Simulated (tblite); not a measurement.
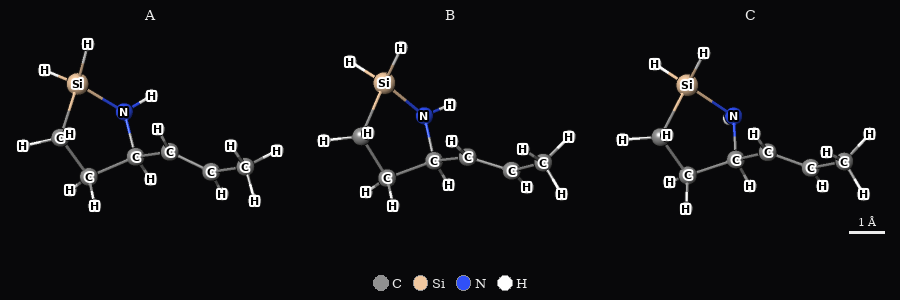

3 geometries from one relaxation of C6H13NSi, in shuffled order. A ball-and-stick model, seen at a tilt.

These are results of GFN2-xTB geometry optimisation, gas phase in tblite 0.8.0, not measurements. 

> Order the frames from highest to lowest energy.

C, B, A. They are steps 0, 28, 130, at +71.2 kJ/mol, +9.85 kJ/mol relative to the last. After 130 geometry steps the energy has fallen by 71.2 kJ/mol. The atom that moves furthest after the best rigid fit is an H atom (1.08 Å). Largest moves by element: H 1.08 Å, Si 0.30 Å, N 0.30 Å, C 0.17 Å. Near-neighbour distances that change, for instance: N–Si 1.796 → 1.715 Å, C–C 1.495 → 1.535 Å, C–H 1.125 → 1.090 Å, H–Si 1.444 → 1.465 Å. Bond angles that change, for instance: Si–N–H 113.4° → 125.0°, C–N–Si 103.7° → 114.7°, C–C–C 117.0° → 124.7°.

The GFN2-xTB geometry optimisation behind this (21 atoms in its input) took 1.8 s on one thread of Arm Neoverse N1, with a peak memory of 0.18 GiB. The host was shared with other jobs, which can slow a run.
